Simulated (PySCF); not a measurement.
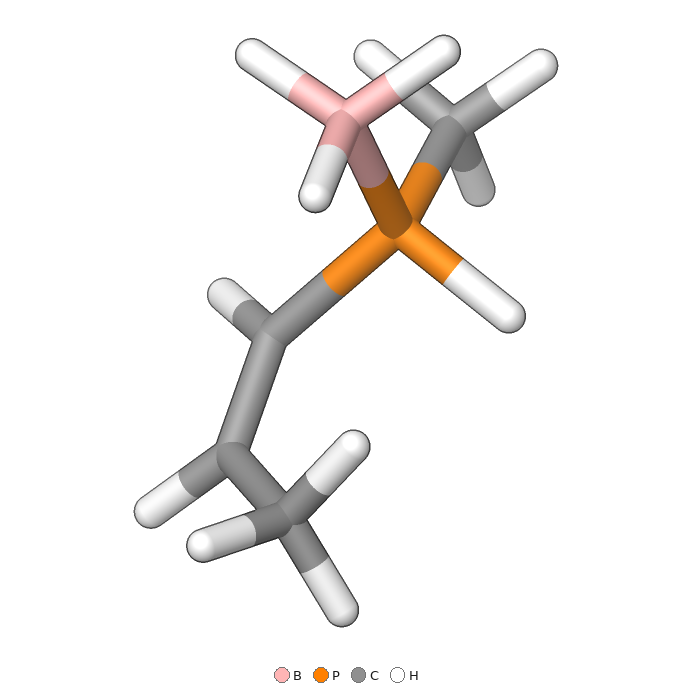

The geometry was computed by an optimisation with GFN2-xTB. No frequency run is at hand to confirm it as a minimum. Method: PBE0/def2-SVPD, gas phase (PySCF 2.14.0). Excitations: vertical, linear response.

Computed properties:

The species is C4H12BP (`[BH3-][P@H+](C)/C=C\C`).
- dipole moment: 4.75 D
- HOMO energy (Kohn–Sham orbital): −7.64 eV
- LUMO energy (Kohn–Sham orbital): −0.66 eV
- HOMO–LUMO gap: 6.99 eV
- mean static polarisability: 93.9 bohr³
- lowest vertical singlet excitation: 6.27 eV
- its oscillator strength: 0.220

The geometry is semi-empirical. Around B, P such bond lengths and angles can be off by a tenth of an ångström or more and by several degrees, and values that hang on the shape move with them.

The TDDFT PBE0/def2-SVPD run behind this (18 atoms in its input) took 39 s (wall time) on one thread of Intel Xeon Platinum 8375C, with a peak memory of 0.82 GiB. The host was shared, so the time is rough.
